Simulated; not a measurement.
**HfB4C: a trial structure relaxed**

Where does this trial cell of HfB4C go when cell and atoms are let free?

Program: an electronic-structure code. Level of theory: DFT PBE, scalar-relativistic, plane waves, PAW. These are calculated values, not measurements.

## (1) Starting point

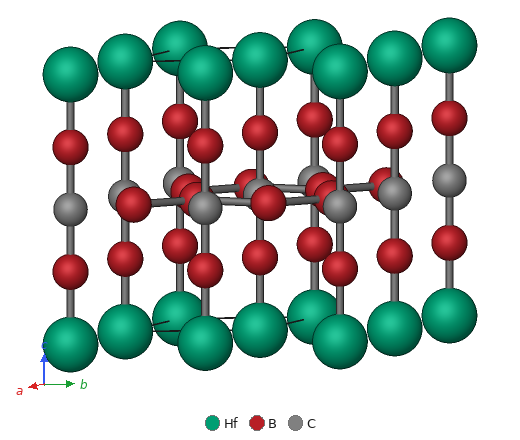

The starting structure, seen slightly off an axis (hafnium teal, boron red, carbon grey). 2×2×1 cells are drawn. Atoms on the faces are drawn again on the opposite ones.

Structure file:

```
Hf B C
1.0
     3.28392    0.00000    0.00000
    -1.64196    2.84396    0.00000
     0.00000    0.00000    6.58095
Hf B C
1 4 1
Cartesian
  0.0000 0.0000 0.0000
  0.0000 0.0000 1.7716
  0.0000 0.0000 4.8094
  0.0000 1.8960 3.2905
  1.6420 0.9480 3.2905
  0.0000 0.0000 3.2905
```

The cell is invented: random cell by space group and Wyckoff sites (P6/mmm, No. 191). Its size is a rough estimate.

## (2) Probe: one point on a coarse mesh

File input.yaml:

```yaml
crystal:
  lattice:
    - [3.28392434, 0.0, 0.0]
    - [-1.64196217, 2.84396191, 0.0]
    - [0.0, 0.0, 6.58094844]
  atoms:
    - { symbol: Hf, position: [0.0, 0.0, 0.0] }
    - { symbol: B, position: [0.0, 0.0, 0.26919542] }
    - { symbol: B, position: [0.0, 0.0, 0.73080458] }
    - { symbol: B, position: [0.33333333, 0.66666667, 0.5] }
    - { symbol: B, position: [0.66666667, 0.33333333, 0.5] }
    - { symbol: C, position: [0.0, 0.0, 0.5] }
basis:
  ecutwfc: 420
kpoints:
  mp_grid: { grid: [6, 6, 4] }
hamiltonian:
  xc: pbe
scf:
  occupations: { method: gaussian, width: 0.1 }
  lower_state_search: "off"
output:
  forces: true
  stress: true
  eigenvalues: true
```

Command:

```bash
dft run input.yaml --threads 1 --pin off --max-ram 2560MiB --backend cpu --events-out ev --progress --plain --runs-dir out
```

Log, shortened:

```text
Warning: RAYON_NUM_THREADS=1 ignored (pool sized by the plan → 1); use --threads N
[...]
Pseudopotentials: kind: paw
Pseudopotential: Hf, paw, valence charge 26, recommended cutoff 420 eV (normal), Hf.paw
Pseudopotential: B, paw, valence charge 3, recommended cutoff 420 eV (normal), B.paw
Pseudopotential: C, paw, valence charge 4, recommended cutoff 420 eV (normal), C.paw
Functional definition: PBE
[...]
Crystal: 6 atoms, lattice volume = 61.462 Å³
Basis set: ecut = 420 eV, 1221 PW (Γ), exchange–correlation on 48×48×90 points (8 copies of the dense FFT grid, shifted against one another)
Bands: 27, of which v1, the nominal top of the filled ones, is band 21 counted from 1 (20 counted from 0)
Symmetry: 24 space group operations
[...]
Free energy (F): -16580.091660 eV
[...]
E sigma→0 (E₀):  -16580.082310 eV
Entropy (-TS):   -0.018699 eV (-3.117 meV/atom)
Fermi energy:    12.708606 eV
[...]
--- Forces (eV/Å), atoms counted from 1 ---
  atom   1  Hf    -0.00000000     0.00000000     0.00000000
  atom   2  B      0.00000000     0.00000000     7.37781663
  atom   3  B      0.00000000     0.00000000    -7.37781663
  atom   4  B      0.00000000    -0.00000000     0.00000000
  atom   5  B      0.00000000     0.00000000     0.00000000
  atom   6  C      0.00000000     0.00000000     0.00000000
[...]
--- Stress (GPa, compression-positive) ---
        2.782338      -0.000000       0.000000
        0.000000       2.782338       0.000000
        0.000000       0.000000      78.489078
  P = ⅓ Tr σ = 28.0179 GPa (280.179 kbar)
--- Band table (eV; the first three rows and the last of 21) ---
[... band rows left out ...]
[...]
```

Wall time 2.8 s (1 thread of Intel Xeon at 2.70GHz, shared host); peak memory 0.37 GiB.

The probe gives pressure 28.0 GPa, largest force 7.38 eV/Å, gap on this mesh none (metal). A guess like this is first relaxed loosely on the coarse mesh.

(Continued in part 2 of 3.)
